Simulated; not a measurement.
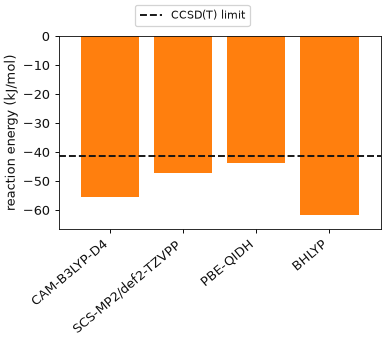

Electronic reaction energy of C₃H₉BS (CSB(C)C) + H₂O (O) → C₂H₇BO (CB(C)O) + CH₄S (CS) (SMILES in brackets) at several levels (functionals in def2-TZVPP unless a basis is named), isolated molecules at PBE0-D4 triple-zeta geometries, minima by their frequencies, no zero-point or thermal terms. The line is frozen-core CCSD(T) at the basis limit (MP2 extrapolated from triple and quadruple zeta, plus CCSD(T) less MP2 in a smaller set). PBE-QIDH holds a correlation term that converges slowly with the basis, so part of the distance to the limit is basis error. No dispersion term is added to PBE-QIDH and BHLYP. The distance of SCS-MP2/def2-TZVPP to the limit includes basis error. The limit lies 5.1 kJ/mol from CCSD(T)/def2-TZVPP, so the line itself is uncertain by a part of that.

> What do zero-point energy and temperature add?

Zero-point change 1.1 kJ/mol; at 298.15 K and 1 bar the CCSD(T) limit plus thermal terms gives an enthalpy of reaction of −43.7 and a free energy of −47.5 kJ/mol (harmonic PBE0-D4 modes, ideal gas).

> Give the values.

```
             level  kJ/mol  less CCSD(T) limit
      CAM-B3LYP-D4   −55.5               −14.2
SCS-MP2/def2-TZVPP   −47.3                −6.1
          PBE-QIDH   −43.8                −2.5
             BHLYP   −61.7               −20.5
     CCSD(T) limit   −41.2                 0.0
```

Caveats: one conformer of each flexible molecule.
